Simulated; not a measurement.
# La on Zr(0001): change of the work function, part 2 of 3

Aim: the work function of Zr(0001) at several coverages of La (fcc site), and the dipole that each adsorbate carries.

Plane-wave DFT, PBE, built-in PAW.

So far, work function, upper face (eV): step 2 (the clean slab) 4.17.

## (3) The covered slab, k-mesh 4×4×1, coverage 0.111 ML

System of this step: La/Zr(0001). The cell holds 37 atoms: 36 Zr and 1 La. Its edges and angles: a = 9.690 Å, b = 9.690 Å, c = 29.149 Å, α = 90.0°, β = 90.0°, γ = 60.0°. Vacuum lies along c.

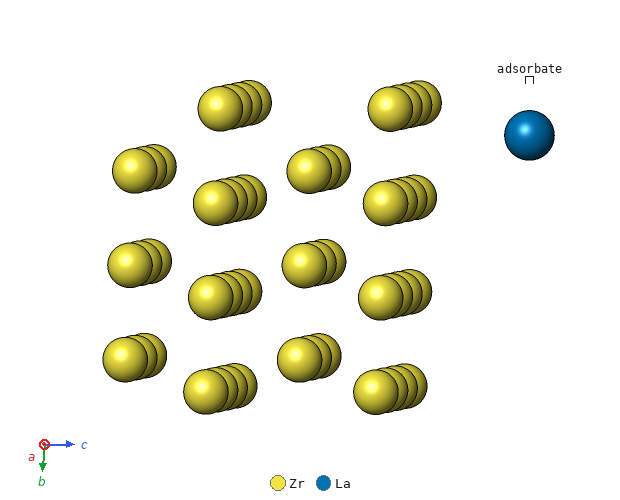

The cell of this step (zirconium yellow, lanthanum blue). Some periodic images of atoms are drawn too.

The clean slab as it ended is repeated in the plane and the adsorbate is set on one face; the cell's size fixes the coverage, and the k-mesh shrinks with it to keep the sampling density about even. Adsorbate and upper layers relax, since the dipole depends on the height.

Contents of input.yaml:

```yaml
crystal:
  lattice:
    - [9.69, 0.0, 0.0]
    - [4.845, 8.3917861626, 0.0]
    - [0.0, 0.0, 29.1492129205]
  atoms:
    - { symbol: Zr, position: [0.2222222222, 0.2222222222, 0.3087561926] }
    - { symbol: Zr, position: [0.0, 0.0, 0.3970156941] }
    - { symbol: Zr, position: [0.2222222222, 0.2222222222, 0.4886910337] }
    - { symbol: Zr, position: [0.0, 0.0, 0.5723864419] }
    - { symbol: Zr, position: [0.2222222222, 0.5555555556, 0.3087561926] }
    - { symbol: Zr, position: [0.0, 0.3333333333, 0.3970156941] }
    - { symbol: Zr, position: [0.2222222222, 0.5555555556, 0.4886910337] }
    - { symbol: Zr, position: [0.0, 0.3333333333, 0.5723864419] }
    - { symbol: Zr, position: [0.2222222222, 0.8888888889, 0.3087561926] }
    - { symbol: Zr, position: [0.0, 0.6666666667, 0.3970156941] }
    - { symbol: Zr, position: [0.2222222222, 0.8888888889, 0.4886910337] }
    - { symbol: Zr, position: [0.0, 0.6666666667, 0.5723864419] }
    - { symbol: Zr, position: [0.5555555556, 0.2222222222, 0.3087561926] }
    - { symbol: Zr, position: [0.3333333333, 0.0, 0.3970156941] }
    - { symbol: Zr, position: [0.5555555556, 0.2222222222, 0.4886910337] }
    - { symbol: Zr, position: [0.3333333333, 0.0, 0.5723864419] }
    - { symbol: Zr, position: [0.5555555556, 0.5555555556, 0.3087561926] }
    - { symbol: Zr, position: [0.3333333333, 0.3333333333, 0.3970156941] }
    - { symbol: Zr, position: [0.5555555556, 0.5555555556, 0.4886910337] }
    - { symbol: Zr, position: [0.3333333333, 0.3333333333, 0.5723864419] }
    - { symbol: Zr, position: [0.5555555556, 0.8888888889, 0.3087561926] }
    - { symbol: Zr, position: [0.3333333333, 0.6666666667, 0.3970156941] }
    - { symbol: Zr, position: [0.5555555556, 0.8888888889, 0.4886910337] }
    - { symbol: Zr, position: [0.3333333333, 0.6666666667, 0.5723864419] }
    - { symbol: Zr, position: [0.8888888889, 0.2222222222, 0.3087561926] }
    - { symbol: Zr, position: [0.6666666667, 0.0, 0.3970156941] }
    - { symbol: Zr, position: [0.8888888889, 0.2222222222, 0.4886910337] }
    - { symbol: Zr, position: [0.6666666667, 0.0, 0.5723864419] }
    - { symbol: Zr, position: [0.8888888889, 0.5555555556, 0.3087561926] }
    - { symbol: Zr, position: [0.6666666667, 0.3333333333, 0.3970156941] }
    - { symbol: Zr, position: [0.8888888889, 0.5555555556, 0.4886910337] }
    - { symbol: Zr, position: [0.6666666667, 0.3333333333, 0.5723864419] }
    - { symbol: Zr, position: [0.8888888889, 0.8888888889, 0.3087561926] }
    - { symbol: Zr, position: [0.6666666667, 0.6666666667, 0.3970156941] }
    - { symbol: Zr, position: [0.8888888889, 0.8888888889, 0.4886910337] }
    - { symbol: Zr, position: [0.6666666667, 0.6666666667, 0.5723864419] }
    - { symbol: La, position: [0.1111111111, 0.1111111111, 0.6912438074] }
kpoints:
  mp_grid: { grid: [4, 4, 1] }
hamiltonian:
  xc: pbe
scf:
  occupations: { method: fermi_dirac, width: 0.1 }
  convergence: { dr2_threshold: 1.0e-08 }
efield:
  axis: 3
  dipole_correction: true
  ramp_position: 0.97
  ramp_width: 0.06
relax:
  f_tol: 0.02
  max_steps: 60
  constraints:
    - { sites: [0, 1, 4, 5, 8, 9, 12, 13, 16, 17, 20, 21, 24, 25, 28, 29, 32, 33] }
output:
  write_potential: true
  write_density: true
  volumetric_format: npy
```

Started as:

```sh
$ dft run input.yaml --threads 4 --pin off --max-ram 16384MiB --backend cpu --events-out ev --progress --plain --runs-dir out
```

Numbers of over 12 decimals in the logs are rounded to 6 here.

What it wrote:

```text
[...]
Crystal: 37 atoms, lattice volume = 2370.309 Å³
Basis set: ecut = 420 eV, 46333 PW (Γ), exchange–correlation on 144×144×400 points (8 copies of the dense FFT grid, shifted against one another)
Bands: 266, of which v1, the nominal top of the filled ones, is band 222 counted from 1 (221 counted from 0)
Symmetry: 6 space group operations
[...]
k-points: 4 of 16 (time reversal used)
[...]
SCF iter   1: F=—  HF=-156851.480610 eV  |F-HF|=—  |Δ(HF+E_count)|=         —  Δρ=4.66e-3  dr2=5.69e0  ethr=1.77e-3  p=0.773 e·Å  D=5.90e-2 V/Å  ΔV_dip=-1.72 eV  dr2_dipole=2.91e0  V_vac-E_F(+/−)=2.42/4.14 eV  ⟨swp⟩=10.0  Hψ=5253  notcnv=0
[...]
SCF iter  11: F=-156851.334837 eV  HF=-156851.334837 eV  |F-HF|=5.24e-10  |Δ(HF+E_count)|=   5.69e-8  Δρ=3.29e-7  dr2=7.61e-9  ethr=2.26e-12  p=0.723 e·Å  D=5.52e-2 V/Å  ΔV_dip=-1.61 eV  dr2_dipole=3.94e-10  V_vac-E_F(+/−)=2.57/4.18 eV  ⟨swp⟩=12.8  Hψ=10930  notcnv=0
SCF 1 converged in 11 iterations: F = -156851.334837 eV  dr2 = 7.61e-9
[...]
relax step   1: F+E_penalty+E_count = -156851.33483703 eV  Δ(F+E_penalty+E_count) = +0.000e0 eV  max|allowed force component| = 2.034e0 eV/Å  Δτ_max = 0.0000 Å  (11 SCF iters, accepted)
[...]
SCF iter   1: F=—  HF=-156851.898636 eV  |F-HF|=—  |Δ(HF+E_count)|=         —  Δρ=2.42e-3  dr2=1.20e0  ethr=2.29e-4  p=0.723 e·Å  D=5.52e-2 V/Å  ΔV_dip=-1.61 eV  dr2_dipole=2.03e-1  V_vac-E_F(+/−)=2.58/4.19 eV  ⟨swp⟩=1.2  Hψ=2956  notcnv=0
[...]
eigensolver tolerance schedule calibrated: the retry pair's looser diagonalisation under-reported the residual by θ = 0.15 (0.14/decade); ethr = c·dr2/N_el runs at the constant in force after the calibration composes with the one it found (an armed cap, an earlier calibration), c = 5.5e-2
[...]
SCF iter   2: F=—  HF=-156851.849270 eV  |F-HF|=—  |Δ(HF+E_count)|=   4.94e-2  Δρ=4.74e-3  dr2=8.31e-1  ethr=1.48e-4  p=0.706 e·Å  D=5.39e-2 V/Å  ΔV_dip=-1.57 eV  dr2_dipole=7.03e-2  V_vac-E_F(+/−)=2.62/4.19 eV  ⟨swp⟩=2.5  Hψ=1977  notcnv=0
[...]
SCF iter  12: F=-156851.813732 eV  HF=-156851.813732 eV  |F-HF|=1.22e-9  |Δ(HF+E_count)|=   1.95e-8  Δρ=1.99e-7  dr2=1.94e-9  ethr=1.23e-12  p=0.693 e·Å  D=5.29e-2 V/Å  ΔV_dip=-1.54 eV  dr2_dipole=5.72e-11  V_vac-E_F(+/−)=2.64/4.19 eV  ⟨swp⟩=16.5  Hψ=10010  notcnv=0
SCF 2 converged in 12 iterations: F = -156851.813732 eV  dr2 = 1.94e-9
[...]
relax step   2: F+E_penalty+E_count = -156851.81373177 eV  Δ(F+E_penalty+E_count) = -4.789e-1 eV  max|allowed force component| = 1.907e0 eV/Å  Δτ_max = 0.1948 Å  (12 SCF iters, accepted)
SCF iter   1: F=—  HF=-156852.260556 eV  |F-HF|=—  |Δ(HF+E_count)|=         —  Δρ=2.32e-3  dr2=1.79e0  ethr=2.13e-3  p=0.693 e·Å  D=5.29e-2 V/Å  ΔV_dip=-1.54 eV  dr2_dipole=5.17e-1  V_vac-E_F(+/−)=2.65/4.20 eV  ⟨swp⟩=3.5  Hψ=1720  notcnv=0
[...]
SCF iter  11: F=-156852.187469 eV  HF=-156852.187469 eV  |F-HF|=3.29e-9  |Δ(HF+E_count)|=   2.78e-8  Δρ=2.36e-7  dr2=5.89e-9  ethr=2.26e-12  p=0.641 e·Å  D=4.90e-2 V/Å  ΔV_dip=-1.43 eV  dr2_dipole=1.42e-9  V_vac-E_F(+/−)=2.76/4.19 eV  ⟨swp⟩=18.2  Hψ=9845  notcnv=0
SCF 3 converged in 11 iterations: F = -156852.187469 eV  dr2 = 5.89e-9
relax step   3: F+E_penalty+E_count = -156852.18746883 eV  Δ(F+E_penalty+E_count) = -3.737e-1 eV  max|allowed force component| = 1.521e0 eV/Å  Δτ_max = 0.1941 Å  (11 SCF iters, accepted)
[...]
relax step   4: F+E_penalty+E_count = -156852.45560421 eV  Δ(F+E_penalty+E_count) = -2.681e-1 eV  max|allowed force component| = 9.204e-1 eV/Å  Δτ_max = 0.1968 Å  (10 SCF iters, accepted)
[...]
relax step   5: F+E_penalty+E_count = -156852.62046020 eV  Δ(F+E_penalty+E_count) = -1.649e-1 eV  max|allowed force component| = 5.641e-1 eV/Å  Δτ_max = 0.2000 Å  (10 SCF iters, accepted)
[...]
relax step   6: F+E_penalty+E_count = -156852.66188357 eV  Δ(F+E_penalty+E_count) = -4.142e-2 eV  max|allowed force component| = 2.671e-1 eV/Å  Δτ_max = 0.1898 Å  (10 SCF iters, accepted)
SCF iter   1: F=—  HF=-156852.683388 eV  |F-HF|=—  |Δ(HF+E_count)|=         —  Δρ=9.52e-4  dr2=4.80e-1  ethr=3.82e-4  p=0.497 e·Å  D=3.79e-2 V/Å  ΔV_dip=-1.11 eV  dr2_dipole=1.54e-1  V_vac-E_F(+/−)=3.08/4.18 eV  ⟨swp⟩=3.0  Hψ=1596  notcnv=0
[...]
SCF iter   9: F=-156852.669675 eV  HF=-156852.669675 eV  |F-HF|=2.07e-9  |Δ(HF+E_count)|=   1.64e-8  Δρ=1.57e-7  dr2=1.49e-9  ethr=2.26e-12  p=0.515 e·Å  D=3.93e-2 V/Å  ΔV_dip=-1.15 eV  dr2_dipole=2.18e-11  V_vac-E_F(+/−)=3.04/4.19 eV  ⟨swp⟩=11.2  Hψ=8312  notcnv=0
SCF 7 converged in 9 iterations: F = -156852.669675 eV  dr2 = 1.49e-9
relax step   7: F+E_penalty+E_count = -156852.66967538 eV  Δ(F+E_penalty+E_count) = -7.792e-3 eV  max|allowed force component| = 1.818e-2 eV/Å  Δτ_max = 0.0401 Å  (9 SCF iters, accepted)
NSCF: frozen V_eff on 4 k-points
[...]
SCF converged after 9 iterations
Free energy (F): -156852.669675 eV
[...]
Internal energy: -156850.692052 eV  (E = F + TS)
E sigma→0 (E₀):  -156851.680864 eV
Entropy (-TS):   -1.977623 eV (-53.449 meV/atom)
Fermi energy:    2.936281 eV
Dipole field:    D = 0.039323 V/Å  (p = 0.515093 e·Å, saw-weighted, corrected)
Work function:   Φ+ = 3.0425 eV   Φ− = 4.1888 eV
[...]
--- Forces (eV/Å), atoms counted from 1 ---
  atom   1  Zr    -0.02064650    -0.01192026     0.40847114
  atom   2  Zr    -0.02399571    -0.01385393    -0.55625111
  atom   3  Zr     0.00199416     0.00115133    -0.00404312
  atom   4  Zr     0.00577795     0.00333590     0.01594342
  atom   5  Zr    -0.01156204     0.00667535     0.47147948
  atom   6  Zr    -0.00000000     0.02770786    -0.55625111
  atom   7  Zr    -0.00024169     0.00013954     0.01614131
  atom   8  Zr     0.00000000    -0.00667180     0.01594342
  atom   9  Zr     0.00000000     0.02384052     0.40847114
  atom  10  Zr     0.04381723    -0.02529789    -0.36101019
  atom  11  Zr    -0.00000000    -0.00230266    -0.00404312
  atom  12  Zr    -0.00514406     0.00296992    -0.00581285
  atom  13  Zr     0.00000000    -0.01335069     0.47147948
  atom  14  Zr     0.02399571    -0.01385393    -0.55625111
  atom  15  Zr     0.00000000    -0.00027908     0.01614131
  atom  16  Zr    -0.00577795     0.00333590     0.01594342
  atom  17  Zr     0.01156204     0.00667535     0.47147948
  atom  18  Zr     0.06954026     0.04014909    -0.40819184
  atom  19  Zr     0.00024169     0.00013954     0.01614131
  atom  20  Zr    -0.01147881    -0.00662730    -0.01817977
  atom  21  Zr    -0.00769908     0.00444506     0.43787604
  atom  22  Zr    -0.00000000    -0.08029818    -0.40819184
  atom  23  Zr     0.00459864    -0.00265502     0.00631472
  atom  24  Zr     0.00000000     0.01325459    -0.01817977
  atom  25  Zr     0.02064650    -0.01192026     0.40847114
  atom  26  Zr    -0.00000000     0.05059577    -0.36101019
  atom  27  Zr    -0.00199416     0.00115133    -0.00404312
  atom  28  Zr    -0.00000000    -0.00593985    -0.00581285
  atom  29  Zr     0.00000000    -0.00889013     0.43787604
  atom  30  Zr    -0.06954026     0.04014909    -0.40819184
  atom  31  Zr     0.00000000     0.00531005     0.00631472
  atom  32  Zr     0.01147881    -0.00662730    -0.01817977
  atom  33  Zr     0.00769908     0.00444506     0.43787604
  atom  34  Zr    -0.04381723    -0.02529789    -0.36101019
  atom  35  Zr    -0.00459864    -0.00265502     0.00631472
  atom  36  Zr     0.00514406     0.00296992    -0.00581285
  atom  37  La    -0.00000000     0.00000000    -0.00822783
  max |Σ_I F_I| component: 1.62e-5 eV/Å
--- Band table (eV) ---
  k-point 0: bands = [... 218 lower, 3.0364, 3.0364, 3.0378, 3.0639, 3.0639, 3.0685, 3.0699, 3.0699, ... 40 higher]
  k-point 1: bands = [... 218 lower, 2.8337, 2.8564, 2.8740, 2.9112, 2.9585, 3.0413, 3.0484, 3.1222, ... 40 higher]
  k-point 2: bands = [... 218 lower, 2.8267, 2.8669, 2.9280, 2.9476, 2.9683, 2.9716, 3.0216, 3.0599, ... 40 higher]
  k-point 3: bands = [... 218 lower, 2.8235, 2.8519, 2.8714, 2.9105, 2.9185, 2.9356, 2.9722, 3.1035, ... 40 higher]
--- Relaxed structure (7 steps of the walk, 7 accepted, 0 SCFs on fresh bases) ---
  F+E_penalty+E_count = -156852.66967538 eV   max|allowed force component| = 1.818e-2 eV/Å
  atoms:
    - { symbol: Zr, position: [0.222222, 0.222222, 0.308756] }
    - { symbol: Zr, position: [1.1111101403313757e-11, 1.1111101403313758e-11, 0.397016] }
    - { symbol: Zr, position: [0.224300, 0.224300, 0.485680] }
    - { symbol: Zr, position: [0.00222386, 0.00222386, 0.568321] }
    - { symbol: Zr, position: [0.222222, 0.555556, 0.308756] }
    - { symbol: Zr, position: [1.1111084274872951e-11, 0.333333, 0.397016] }
    - { symbol: Zr, position: [0.221311, 0.556011, 0.491522] }
    - { symbol: Zr, position: [0.00222386, 0.328886, 0.568321] }
    - { symbol: Zr, position: [0.222222, 0.888889, 0.308756] }
    - { symbol: Zr, position: [-2.2222279572048365e-11, 0.666667, 0.397016] }
    - { symbol: Zr, position: [0.224300, 0.884734, 0.485680] }
    - { symbol: Zr, position: [-0.00136707, 0.667350, 0.575478] }
    - { symbol: Zr, position: [0.555556, 0.222222, 0.308756] }
    - { symbol: Zr, position: [0.333333, 1.1111101403313758e-11, 0.397016] }
    - { symbol: Zr, position: [0.556011, 0.221311, 0.491522] }
    - { symbol: Zr, position: [0.328886, 0.00222386, 0.568321] }
    - { symbol: Zr, position: [0.555556, 0.555556, 0.308756] }
    - { symbol: Zr, position: [0.333333, 0.333333, 0.397016] }
    - { symbol: Zr, position: [0.556011, 0.556011, 0.491522] }
    - { symbol: Zr, position: [0.327406, 0.327406, 0.576155] }
    - { symbol: Zr, position: [0.555556, 0.888889, 0.308756] }
    - { symbol: Zr, position: [0.333333, 0.666667, 0.397016] }
    - { symbol: Zr, position: [0.560937, 0.886198, 0.487913] }
    - { symbol: Zr, position: [0.327406, 0.678522, 0.576155] }
    - { symbol: Zr, position: [0.888889, 0.222222, 0.308756] }
    - { symbol: Zr, position: [0.666667, -2.2222234688031943e-11, 0.397016] }
    - { symbol: Zr, position: [0.884734, 0.224300, 0.485680] }
    - { symbol: Zr, position: [0.667350, -0.00136707, 0.575478] }
    - { symbol: Zr, position: [0.888889, 0.555556, 0.308756] }
    - { symbol: Zr, position: [0.666667, 0.333333, 0.397016] }
    - { symbol: Zr, position: [0.886198, 0.560937, 0.487913] }
    - { symbol: Zr, position: [0.678522, 0.327406, 0.576155] }
    - { symbol: Zr, position: [0.888889, 0.888889, 0.308756] }
    - { symbol: Zr, position: [0.666667, 0.666667, 0.397016] }
    - { symbol: Zr, position: [0.886198, 0.886198, 0.487913] }
    - { symbol: Zr, position: [0.667350, 0.667350, 0.575478] }
    - { symbol: La, position: [0.111111, 0.111111, 0.659153] }
```

The job ended after 19 min (4 threads of Arm Neoverse V1, shared host; peak memory 10 GiB).

The steps of the relaxation:

```
step  energy less that of the first step (eV)  largest force component (eV/Å)
   1                                   0.0000                          2.0337
   2                                  -0.4789                          1.9069
   3                                  -0.8526                          1.5206
   4                                  -1.1208                          0.9204
   5                                  -1.2856                          0.5641
   6                                  -1.3270                          0.2671
   7                                  -1.3348                          0.0182
```

The run keeps the 6 symmetry operations that it works with, so distortions that break them were not tested.

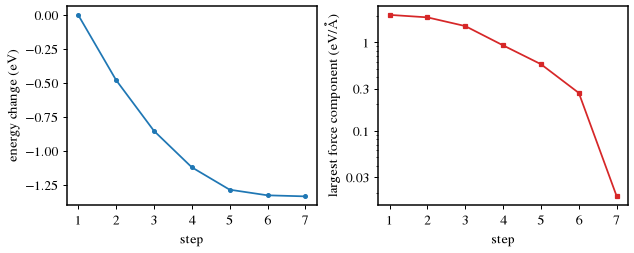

Energy and largest force along the relaxation.

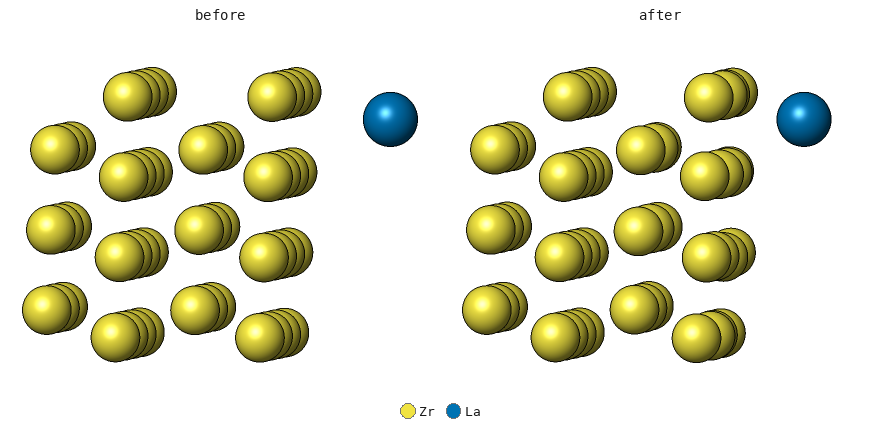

The structure before and after the relaxation, drawn at the same scale.

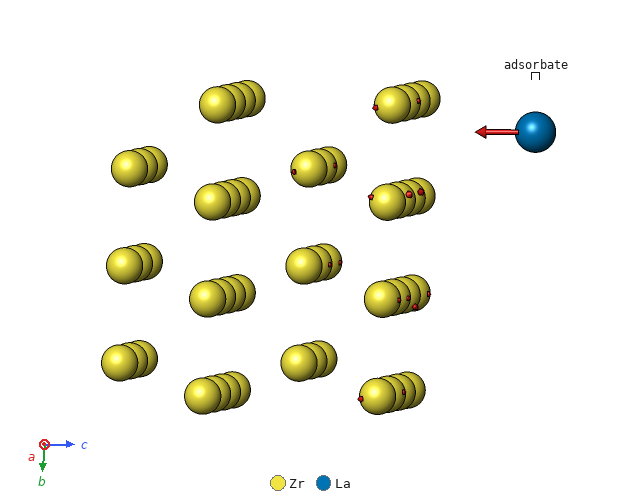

Displacements in the relaxation, exaggerated; the longest in the cell stands for 0.94 Å. Some periodic images of atoms are drawn too.

The atoms that moved most (Å):

```
atom      dx      dy      dz  length
La37   0.000   0.000  -0.935   0.935
Zr20  -0.086  -0.050   0.110   0.148
Zr24   0.000   0.099   0.110   0.148
Zr32   0.086  -0.050   0.110   0.148
Zr16  -0.032   0.019  -0.118   0.124
 Zr8   0.000  -0.037  -0.118   0.124
 Zr4   0.032   0.019  -0.118   0.124
Zr27  -0.030   0.017  -0.088   0.094
```

Final coordinates:

```cif
data_structure
_symmetry_space_group_name_H-M 'P 1'
_symmetry_Int_Tables_number 1
_cell_length_a 9.6900
_cell_length_b 9.6900
_cell_length_c 29.1492
_cell_angle_alpha 90.000
_cell_angle_beta 90.000
_cell_angle_gamma 60.000
_cell_volume 2370.31
loop_
_atom_site_label
_atom_site_type_symbol
_atom_site_fract_x
_atom_site_fract_y
_atom_site_fract_z
_atom_site_occupancy
Zr1 Zr 0.22222 0.22222 0.30876 1
Zr2 Zr 0.00000 0.00000 0.39702 1
Zr3 Zr 0.22430 0.22430 0.48568 1
Zr4 Zr 0.00222 0.00222 0.56832 1
Zr5 Zr 0.22222 0.55556 0.30876 1
Zr6 Zr 0.00000 0.33333 0.39702 1
Zr7 Zr 0.22131 0.55601 0.49152 1
Zr8 Zr 0.00222 0.32889 0.56832 1
Zr9 Zr 0.22222 0.88889 0.30876 1
Zr10 Zr 0.00000 0.66667 0.39702 1
Zr11 Zr 0.22430 0.88473 0.48568 1
Zr12 Zr 0.99863 0.66735 0.57548 1
Zr13 Zr 0.55556 0.22222 0.30876 1
Zr14 Zr 0.33333 0.00000 0.39702 1
Zr15 Zr 0.55601 0.22131 0.49152 1
Zr16 Zr 0.32889 0.00222 0.56832 1
Zr17 Zr 0.55556 0.55556 0.30876 1
Zr18 Zr 0.33333 0.33333 0.39702 1
Zr19 Zr 0.55601 0.55601 0.49152 1
Zr20 Zr 0.32741 0.32741 0.57616 1
Zr21 Zr 0.55556 0.88889 0.30876 1
Zr22 Zr 0.33333 0.66667 0.39702 1
Zr23 Zr 0.56094 0.88620 0.48791 1
Zr24 Zr 0.32741 0.67852 0.57616 1
Zr25 Zr 0.88889 0.22222 0.30876 1
Zr26 Zr 0.66667 0.00000 0.39702 1
Zr27 Zr 0.88473 0.22430 0.48568 1
Zr28 Zr 0.66735 0.99863 0.57548 1
Zr29 Zr 0.88889 0.55556 0.30876 1
Zr30 Zr 0.66667 0.33333 0.39702 1
Zr31 Zr 0.88620 0.56094 0.48791 1
Zr32 Zr 0.67852 0.32741 0.57616 1
Zr33 Zr 0.88889 0.88889 0.30876 1
Zr34 Zr 0.66667 0.66667 0.39702 1
Zr35 Zr 0.88620 0.88620 0.48791 1
Zr36 Zr 0.66735 0.66735 0.57548 1
La37 La 0.11111 0.11111 0.65915 1
```

Numbers from this step:

| Item | Value |
| --- | --- |
| energy at zero smearing | -156851.6809 eV |
| work function, upper face | 3.043 eV |
| work function, lower face | 4.189 eV |
| dipole along the normal | 0.5151 e·Å |
| step between the vacuum levels | -1.146 eV |

Running mean over 2.573 Å of the planar mean; the ramp of the sawtooth is left out. The electron's electrostatic potential energy less the Fermi level by z:

```
z (Å)  electron's electrostatic potential energy less the Fermi level (eV)
    4                                                                 4.19
    5                                                                 4.16
    6                                                                 3.93
    7                                                                 2.15
    8                                                                -5.13
    9                                                                -8.44
   10                                                                -8.32
   11                                                                -8.29
   12                                                                -8.18
   13                                                                -7.67
   14                                                                -8.25
   15                                                                -8.84
   16                                                                -8.78
   17                                                                -8.14
   18                                                                -3.56
   19                                                                 1.18
   20                                                                 1.94
   21                                                                 2.66
   22                                                                 2.99
   23                                                                 3.03
   24                                                                 3.04
   25                                                                 3.04
```

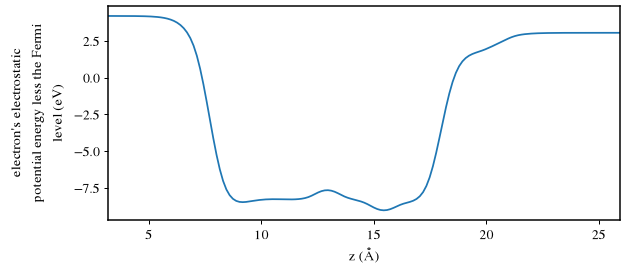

Electron's electrostatic potential energy less the Fermi level against z.

The relaxation took 7 steps and lowered the energy by 1.3 eV; the largest force on the free atoms ends at 0.018 eV/Å.

The covered face has 3.04 eV, -1.12 eV against the clean one; the bare back face has moved by +0.01 eV, a measure of how thin the slab is.

(Part 2 of 3 ends here.)

[Logs are printed without paths, hosts, clocks, repeated set-up lines and the standing remarks that a program may print on its own settings, such as how far it seeks lower states.]

[Hosts, paths, dates, database ids (printed as entryN), source tags and the programs' standing remarks are cut or masked in the printed files.]

[Maps of the electrostatic potential energy from the program leave out the sawtooth potential of an applied field or a dipole correction, so their vacuum need not be flat; planar profiles and work functions include it.]
